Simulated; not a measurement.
**Vibrations at B_Ba in BaO (Fm-3m)**

Aim: the vibrational modes that B_Ba brings to BaO (Fm-3m) at charge +1. Model: a cell of 64 host atoms with 1 Ba taken out and 1 B put in, relaxed beforehand.

Main program and level: unnamed code; plane-wave PAW DFT, PBE; finite-displacement force constants among the atoms nearest to a defect, the others at rest; PAW set soft_1.

## Step 1: Set-up

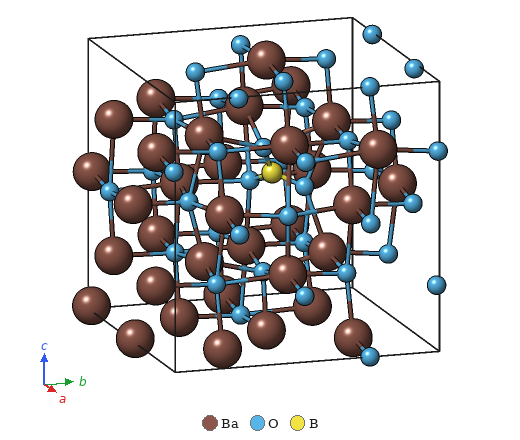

The starting structure, seen slightly off an axis (barium brown, oxygen blue, boron yellow). Bonds to atoms that aren't drawn are left out. Some periodic images of atoms are drawn too.

The cell holds 64 atoms: 31 Ba, 32 O and 1 B. Its edges and angles: a = 11.146 Å, b = 11.146 Å, c = 11.146 Å, α = 90.0°, β = 90.0°, γ = 90.0°. It derives from BaO (space group Fm-3m). Nearest the centre at fractional (0.500, 0.500, 0.500): B57 at 1.31 Å, O61 at 1.90 Å, O62 at 1.90 Å, O31 at 2.12 Å, O46 at 3.17 Å, O53 at 3.17 Å, O63 at 3.34 Å, Ba34 at 3.59 Å. The cell carries charge +1.

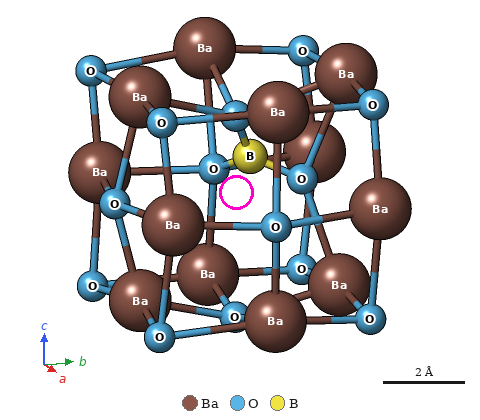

The atoms within 5 Å of the centre. A ring marks the centre wherever it is empty.

The cell's shortest repeat is 11.1 Å.

## Step 2: Vibrational modes, charge +1

Forces under small displacements give the force constants. A mode that lives on the defect needs only the atoms around it, at up to six displacements each.

The 6 atoms nearest to the defect's light atom are displaced in turn, the others stay at rest.

Input file phon.qp1/input.yaml:

```yaml
crystal:
  lattice:
    - [11.14605813, 0.0, 0.0]
    - [0.0, 11.14605813, 0.0]
    - [0.0, 0.0, 11.14605813]
  atoms:
    - { symbol: Ba, position: [0.00418389089, 0.01097055476, 0.01071797938] }
    - { symbol: Ba, position: [0.01120971386, 0.25656443189, 0.25629993166] }
    - { symbol: Ba, position: [0.26439846816, 0.00974201728, 0.25746610913] }
    - { symbol: Ba, position: [0.26432098331, 0.25771097402, 0.00948221255] }
    - { symbol: O, position: [-0.01167594387, -0.00723139546, 0.2429770599] }
    - { symbol: O, position: [-0.01164358558, 0.24325923864, -0.00752758095] }
    - { symbol: O, position: [0.24223673509, -0.00474450197, -0.00505685178] }
    - { symbol: O, position: [0.24704200769, 0.24665963459, 0.24644749492] }
    - { symbol: Ba, position: [0.00400533991, 0.01365800375, 0.50742716346] }
    - { symbol: Ba, position: [0.00666962323, 0.25417135213, 0.76047453005] }
    - { symbol: Ba, position: [0.26193076717, 0.01110644494, 0.76176448431] }
    - { symbol: Ba, position: [0.26459584851, 0.25746107576, 0.50967744839] }
    - { symbol: O, position: [-0.00956235925, -0.00190844565, 0.73978948939] }
    - { symbol: O, position: [-0.00134058246, 0.24411627838, 0.49020910465] }
    - { symbol: O, position: [0.25258524084, -0.00189119295, 0.49319391007] }
    - { symbol: O, position: [0.24038120897, 0.24525700838, 0.73728984115] }
    - { symbol: Ba, position: [0.00392213993, 0.50776818056, 0.01331676133] }
    - { symbol: Ba, position: [0.00663224918, 0.76078874006, 0.25389247396] }
    - { symbol: Ba, position: [0.26448286042, 0.51000964286, 0.2569258088] }
    - { symbol: Ba, position: [0.26197758846, 0.76210690011, 0.01078207714] }
    - { symbol: O, position: [-0.00126924991, 0.4904683201, 0.24379787023] }
    - { symbol: O, position: [-0.00961042922, 0.74015100705, -0.00222726952] }
    - { symbol: O, position: [0.25251381105, 0.49344861322, -0.00201922998] }
    - { symbol: O, position: [0.24036992088, 0.73760736488, 0.244951663] }
    - { symbol: Ba, position: [0.01671119091, 0.50362689186, 0.50332579594] }
    - { symbol: Ba, position: [0.00158939234, 0.76691900662, 0.76659687611] }
    - { symbol: Ba, position: [0.23833574567, 0.511315822, 0.76787924049] }
    - { symbol: Ba, position: [0.23833247922, 0.76807194021, 0.51100598895] }
    - { symbol: O, position: [0.00037545175, 0.49370809644, 0.73975285488] }
    - { symbol: O, position: [0.00035377013, 0.74005950552, 0.49342620597] }
    - { symbol: O, position: [0.31069849873, 0.50939161917, 0.50913939937] }
    - { symbol: O, position: [0.23422045918, 0.7431691196, 0.74291840847] }
    - { symbol: Ba, position: [0.51236475936, 0.00916009394, 0.00887699715] }
    - { symbol: Ba, position: [0.50576531214, 0.27280770372, 0.27239045585] }
    - { symbol: Ba, position: [0.75200514055, 0.00812365566, 0.26054294092] }
    - { symbol: Ba, position: [0.75205786686, 0.26074392395, 0.00786357495] }
    - { symbol: O, position: [0.49270988215, -0.02692266156, 0.24316371911] }
    - { symbol: O, position: [0.49266355465, 0.24348850369, -0.02708966592] }
    - { symbol: O, position: [0.74465339083, -0.01167070743, -0.01202595167] }
    - { symbol: O, position: [0.7308536644, 0.24401302957, 0.24374741056] }
    - { symbol: Ba, position: [0.51042567943, 0.00199915, 0.50571284859] }
    - { symbol: Ba, position: [0.50484498249, 0.27253573003, 0.73806529668] }
    - { symbol: Ba, position: [0.75180391489, 0.01158955876, 0.75514059331] }
    - { symbol: Ba, position: [0.75746269511, 0.26661595294, 0.50529470103] }
    - { symbol: O, position: [0.49376750556, -0.01543748747, 0.73792443738] }
    - { symbol: O, position: [0.49838370443, 0.21585768493, 0.496973138] }
    - { symbol: O, position: [0.75264842896, -0.0192625226, 0.49116354027] }
    - { symbol: O, position: [0.7343133762, 0.24837467249, 0.73529372629] }
    - { symbol: Ba, position: [0.51046982249, 0.50602144161, 0.00159792478] }
    - { symbol: Ba, position: [0.50487817408, 0.73824708603, 0.27241917338] }
    - { symbol: Ba, position: [0.75753484841, 0.50560761756, 0.26622075689] }
    - { symbol: Ba, position: [0.75174568199, 0.75549495488, 0.0112430122] }
    - { symbol: O, position: [0.49838627535, 0.49736269564, 0.21547622361] }
    - { symbol: O, position: [0.49375002051, 0.73820510848, -0.01595035161] }
    - { symbol: O, position: [0.75271395158, 0.49138579977, -0.01945799332] }
    - { symbol: O, position: [0.7343587229, 0.73558272761, 0.24807057033] }
    - { symbol: B, position: [0.41657855479, 0.55906731541, 0.55884552039] }
    - { symbol: Ba, position: [0.5070516271, 0.75355474108, 0.75315101066] }
    - { symbol: Ba, position: [0.76876318282, 0.50795615768, 0.74688453708] }
    - { symbol: Ba, position: [0.76876426043, 0.74714448352, 0.50771783351] }
    - { symbol: O, position: [0.46249345942, 0.51064688407, 0.66595366522] }
    - { symbol: O, position: [0.46255017992, 0.66614951756, 0.51042534033] }
    - { symbol: O, position: [0.79985270915, 0.49354399423, 0.49319656898] }
    - { symbol: O, position: [0.74063882662, 0.73986146848, 0.73967412414] }
  host:
    repeats: [2, 2, 2]
    atoms:
      - { symbol: Ba, position: [0.0, 0.0, 0.0] }
      - { symbol: Ba, position: [0.0, 0.5, 0.5] }
      # ... 6 more atoms of the perfect host
total_charge: 1
basis:
  ecutwfc: 420
  xc_grid: 2
hamiltonian:
  xc: pbe
  pseudopotentials: { kind: paw, paw: { folder: soft_1 } }
kpoints:
  mp_grid: { grid: [1, 1, 1] }
scf:
  occupations: { method: fermi_dirac, width: 0.01 }
  max_iter: 80
output: {}
checkpoint:
  read: "../qp1.relax_smeared.run"
  write: "../phon.qp1.run"
  compress: false
  write_wavefunctions: false
  write_every: 100000
phonons:
  supercell: [1, 1, 1]
  displaced_sites: [26, 27, 30, 56, 60, 61]
```

Launch:

```sh
$ dft run input.yaml --threads 4 --pin off --max-ram 7536MiB --backend cpu --events-out ev --progress --plain --runs-dir out
```

Numbers of over 12 decimals in the logs are rounded to 6 here.

What it wrote:

```text
[... repeated set-up lines and file paths are left out, and long positions are rounded to six places ...]
Engine: dft, aarch64-unknown-linux-gnu
Pseudopotentials: kind: paw
Pseudopotential: Ba, paw, valence charge 10, recommended cutoff 420 eV (normal), soft_1/Ba.paw
Pseudopotential: O, paw, valence charge 6, recommended cutoff 420 eV (normal), soft_1/O.paw
Pseudopotential: B, paw, valence charge 3, recommended cutoff 420 eV (normal), soft_1/B.paw
Functional definition: PBE
  parameter kappa = 0.804
  parameter beta = 0.066725
  exchange = pbe_x(kappa = kappa, mu = beta*pi^2/3)
  correlation = pbe_c(beta = beta)
Crystal: 64 atoms, lattice volume = 1384.726 Å³
Basis set: ecut = 420 eV, 27081 PW (Γ), exchange–correlation on 150×150×150 points (8 copies of the dense FFT grid, shifted against one another)
Bands: 316, of which v1, the nominal top of the filled ones, is band 252 counted from 1 (251 counted from 0)
Symmetry: 1 space group operations
k-points: 1
Non-local potential: Ba, projectors of the file, l = 0: 3, l = 1: 2, l = 2: 2, l = 3: 2
Non-local potential: O, projectors of the file, l = 0: 2, l = 1: 2, l = 2: 1
Non-local potential: B, projectors of the file, l = 0: 2, l = 1: 2, l = 2: 1
PAW form: soft (Blöchl's): semilocal exchange-correlation on the pseudo side does not see the compensation charge
PAW one-centre angular grid: Ba, 194 points (default); XC on 64 Gauss nodes
PAW one-centre angular grid: O, 110 points (default); XC on 64 Gauss nodes
PAW one-centre angular grid: B, 110 points (default); XC on 64 Gauss nodes
Initial density: read from a saved state, or passed on in memory by an earlier SCF of this step, an earlier step, the calling program or the single point that the run made first
Stability of the state it starts from, as read at its close in the unpolarized treatment: not read negative (Ritz values of 1 − χ₀K, real part plus size of imaginary part, from 1.1 to 1.4, by its mixing steps under no symmetry)
Initial wavefunctions: those read from a saved state, or passed on in memory by an earlier step or the calling program
Functional: x = pbe(κ = 0.804, μ = 0.219515), c = pbe(β = 0.066725)
iter 1 solved again at ethr=1.00e-12 eV; its pass at ethr=3.10e-3 eV (dr2=3.36e-9 eV) is discarded
SCF iter   1: F=—  HF=-202843.179900 eV  |F-HF|=—  |Δ(HF+E_count)|=         —  Δρ=5.37e-7  dr2=3.42e-9  ethr=1.00e-12  ⟨swp⟩=2.0  Hψ=1134  notcnv=0
preconditioner: auto → Resta (q_TF=auto, 2.305 Å⁻¹)  ε∞=4.1  [insulator: Δε(μ)=2.548 eV  Ē_g=11.975 eV  σ=0.010 eV  W_gap=1.00  n_scr=256 (ndim 8)  ℏωp=21.0 eV  f_vac=0.009  D(μ)=0.00/eV (n_scr^D=0)  ε∞_Penn≈4.1]
SCF iter   2: F=—  HF=-202843.179900 eV  |F-HF|=—  |Δ(HF+E_count)|=   1.22e-9  Δρ=2.24e-7  dr2=8.36e-10  ethr=1.00e-12  ⟨swp⟩=2.0  Hψ=511  notcnv=0
SCF iter   3: F=—  HF=-202843.179900 eV  |F-HF|=—  |Δ(HF+E_count)|=   1.19e-9  Δρ=1.02e-7  dr2=2.14e-10  ethr=1.00e-12  ⟨swp⟩=2.0  Hψ=363  notcnv=0
SCF iter   4: F=-202843.179900 eV  HF=-202843.179900 eV  |F-HF|=5.82e-11  |Δ(HF+E_count)|=  4.37e-10  Δρ=3.51e-8  dr2=1.54e-11  ethr=1.00e-12  ⟨swp⟩=4.0  Hψ=920  notcnv=0
SCF 1 converged in 4 iterations: F = -202843.179900 eV  dr2 = 1.54e-11
[...]
SCF 2 converged in 8 iterations: F = -202843.179880 eV  dr2 = 2.97e-12
[...]
SCF 3 converged in 10 iterations: F = -202843.179884 eV  dr2 = 8.03e-14
[...]
SCF 4 converged in 8 iterations: F = -202843.179880 eV  dr2 = 3.17e-12
[...]
SCF 5 converged in 10 iterations: F = -202843.179877 eV  dr2 = 6.56e-14
[...]
SCF 6 converged in 8 iterations: F = -202843.179885 eV  dr2 = 2.73e-12
[...]
SCF 7 converged in 10 iterations: F = -202843.179882 eV  dr2 = 7.09e-14
[...]
SCF 8 converged in 8 iterations: F = -202843.179881 eV  dr2 = 3.00e-12
[...]
SCF 9 converged in 10 iterations: F = -202843.179883 eV  dr2 = 7.46e-14
[...]
SCF 10 converged in 8 iterations: F = -202843.179883 eV  dr2 = 2.71e-12
[...]
SCF 11 converged in 10 iterations: F = -202843.179884 eV  dr2 = 7.39e-14
[...]
SCF 12 converged in 8 iterations: F = -202843.179880 eV  dr2 = 3.22e-12
[...]
SCF 13 converged in 10 iterations: F = -202843.179877 eV  dr2 = 6.19e-14
[...]
SCF 14 converged in 9 iterations: F = -202843.179838 eV  dr2 = 3.93e-13
[...]
SCF 33 converged in 10 iterations: F = -202843.179872 eV  dr2 = 4.70e-14
[...]
SCF 34 converged in 9 iterations: F = -202843.179831 eV  dr2 = 2.70e-13
[...]
SCF 35 converged in 9 iterations: F = -202843.179833 eV  dr2 = 5.80e-12
[...]
SCF 36 converged in 8 iterations: F = -202843.179871 eV  dr2 = 3.69e-12
[...]
SCF 37 converged in 10 iterations: F = -202843.179868 eV  dr2 = 4.98e-14
SCF converged after 4 iterations
Free energy (F): -202843.179900 eV
Harris-Foulkes:  -202843.179900 eV  (|F-HF|=5.82e-11)
Internal energy: -202843.179900 eV  (E = F + TS)
E sigma→0 (E₀):  -202843.179900 eV
Fermi energy:    9.366569 eV
--- Per-component energies (eV) ---
  E_band       = -713.087311
  E_kinetic    = 10404.672322
  E_local      = -19914.318572  (includes V_loc(G=0)·N_el)
  E_nonlocal   = 4579.096614
  E_hartree    = 6933.418808
  E_xc         = -8505.855893
  E_vxc        = -6983.036301  (∫ρ·V_xc dr)
  E_paw        = -166324.772464  (= ΣΔE_a)
  E_vpaw       = -2666.362592  (= ΣTr[D̂ρ^β])
  E_aug_tail   = 0.023957  (compensation charges beyond the density's cutoff)
  E_ewald      = -30015.444672
  E_smearing   = -0.000000  (= −TS)
  E_closure    = -0.000000  (closes the sum)
  E_deformation_potential = 18.096412  (in the stress; not in F)
  Σ components = -202843.179900   (vs F -202843.179900, Δ=0.00e0)
--- Forces (eV/Å), atoms counted from 1 ---
  atom   1  Ba    -0.00024799    -0.00012914    -0.00028843
  atom   2  Ba     0.00023962     0.00001281    -0.00018640
  [... 28 atoms left out ...]
  atom  31  O      0.00011778     0.00039102     0.00003876
  [... 2 atoms left out ...]
  atom  34  Ba    -0.00128053     0.00008201     0.00035995
  [... 7 atoms left out ...]
  atom  42  Ba    -0.00103188     0.00003507     0.00072142
  [... 3 atoms left out ...]
  atom  46  O      0.00009522     0.00077896    -0.00011655
  [... 3 atoms left out ...]
  atom  50  Ba    -0.00120938     0.00073097    -0.00126835
  [... 2 atoms left out ...]
  atom  53  O      0.00092404    -0.00019389     0.00025340
  [... 3 atoms left out ...]
  atom  57  B      0.00407683     0.00007926     0.00090497
  [... 3 atoms left out ...]
  atom  61  O     -0.00048556     0.00074661    -0.00131763
  atom  62  O     -0.00088340    -0.00050288     0.00048390
  atom  63  O     -0.00008327    -0.00064484    -0.00027705
  [... 1 atom left out ...]
  max |Σ_I F_I| component: 1.46e-5 eV/Å
--- Band table (eV) ---
  k-point 0: bands = ["-17.8395", "-17.7780", "-17.6997", "-17.6800", [... 308 left out ...] "13.9488", "14.0168", "14.3235", "14.3444"]
--- Phonons: 36 displaced members + reference (amplitude 0.0025 Å, Σ member SCF iterations 327) ---
  symmetry images taken by strict's conditions (phonons.symmetry_images: auto; settled by no image being taken that strict refuses)
  force constants formed among 6 of 64 sites (Ba 26, Ba 27, O 30, B 56, O 60, O 61); the other 58 at rest. The modes move the named sites alone.
  the frequencies, the zero-point energy and the sums are of the block with the acoustic sum rule laid on its rows. Row sums over every site: 2.2e-4 eV/Å² at the most
  transpose residual: 2.1e-4 eV/Å²
  largest component of a force at the reference: 4.1e-3 eV/Å on a named site, 1.7e-3 eV/Å on a site at rest
  frequencies among the named sites at Γ of the cell (cm⁻¹): 89.31 93.85 96.84 103.78 104.10 116.44 135.07 135.69 171.18 172.10 201.28 212.53 522.62 527.56 736.42 831.66 1088.46 1122.21
  unstable modes among the named sites: 0
  frequencies as built, with no sum rule (cm⁻¹): 89.31 93.85 96.84 103.78 104.10 116.44 135.07 135.69 171.18 172.10 201.28 212.53 522.62 527.56 736.41 831.66 1088.46 1122.21
  zero-point energy: 0.400536 eV/cell   skipped modes (ω ≤ 0): 0
  not written: the harmonic force-constant file, the file of eigenvectors (these modes' are written with the force constants), the density of states and the dispersion, which are of every site
```

Wall time 6.4 min (4 threads of Arm Neoverse V2, shared host); peak memory 1.7 GiB.

Frequencies (cm⁻¹): 89, 94, 97, 104, 104, 116, 135, 136, 171, 172, 201, 213, 523, 528, 736, 832, 1088, 1122.

The highest modes, neighbours within 0.3 cm⁻¹ together, with the atoms that hold the largest share of the mass-weighted motion:

| mode (cm⁻¹) | modes | mostly on | share |
| --- | --- | --- | --- |
| 1122 | 1 | B57 | 0.76 |
| 1088 | 1 | B57 | 0.76 |
| 832 | 1 | 3 O atoms | 0.98 |
| 736 | 1 | B57 | 0.81 |
| 528 | 1 | 3 O atoms | 0.93 |
| 523 | 1 | 3 O atoms | 0.93 |
| 213 | 1 | 2 O atoms | 0.98 |
| 201 | 1 | 3 O atoms | 0.86 |
| 172 | 1 | 2 O atoms | 0.81 |
| 171 | 1 | O31 | 0.80 |
| 136 | 1 | 3 O atoms | 0.64 |
| 135 | 1 | 3 O atoms | 0.91 |

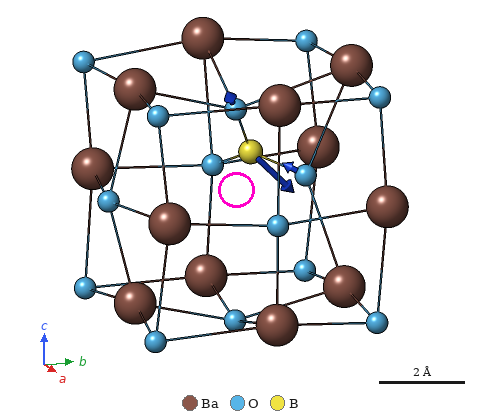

Displacements in the mode at 1122 cm⁻¹; arrows are exaggerated. A ring marks the centre wherever it is empty.

The same force constants with one atom's mass changed (harmonic; one of equivalent atoms and modes; a selection: the three modes with most weight on each atom were tried, and rows pass where the shift fits the atom's share).

| atom | mass (u) | new mass (u) | mode (cm⁻¹) | with the new mass (cm⁻¹) | old over new |
| --- | --- | --- | --- | --- | --- |
| B57 | 10.810 | 10.013 | 1122 | 1156 | 0.971 |
| B57 | 10.810 | 10.013 | 1088 | 1121 | 0.971 |
| B57 | 10.810 | 10.013 | 736 | 760 | 0.969 |
| O62 | 15.999 | 17.999 | 212 | 209 | 1.018 |
| O62 | 15.999 | 17.999 | 172 | 168 | 1.025 |

## Step 3: Outcome

- atoms displaced: 6
- highest modes: 1122, 1088, 832, 736 cm⁻¹
- highest mode lies on: B57, share 0.76

**Reading.** The highest mode among the displaced atoms lies at 1122 cm⁻¹, with a share of 0.76 on B57. More than 3 % above the host's highest zone-centre mode (383 cm⁻¹, from a linear-response run of the host's unit cell, which may be at another functional or a lower cutoff, so it is good to some per cent) lie 1122 cm⁻¹ (B57), 1088 cm⁻¹ (B57), 832 cm⁻¹ (3 O atoms), 736 cm⁻¹ (B57), 528 cm⁻¹ (3 O atoms), 523 cm⁻¹ (3 O atoms). A mode above the host's spectrum can't spread into the crystal, and holding atoms can only lower the highest mode, so that one is local unless the host has higher modes off the zone centre. In the relaxed cell the nearest neighbours of B57 are O62 at 1.41 Å, O61 at 1.41 Å and O31 at 1.42 Å. Limits: harmonic modes at zero temperature, the far atoms held, one cell of 64 atoms sampled at the zone centre, and PBE's own bond lengths, which move frequencies by a few per cent.

[Logs are printed without paths, hosts, clocks, repeated set-up lines and the standing remarks that a program may print on its own settings, such as how far it seeks lower states.]

[Hosts, paths, dates, database ids (printed as entryN), source tags and the programs' standing remarks are cut or masked in the printed files.]

[For some hosts the program warned that the k-mesh of the response run may be too coarse for force constants and the static dielectric constant; such warnings are not shown here.]
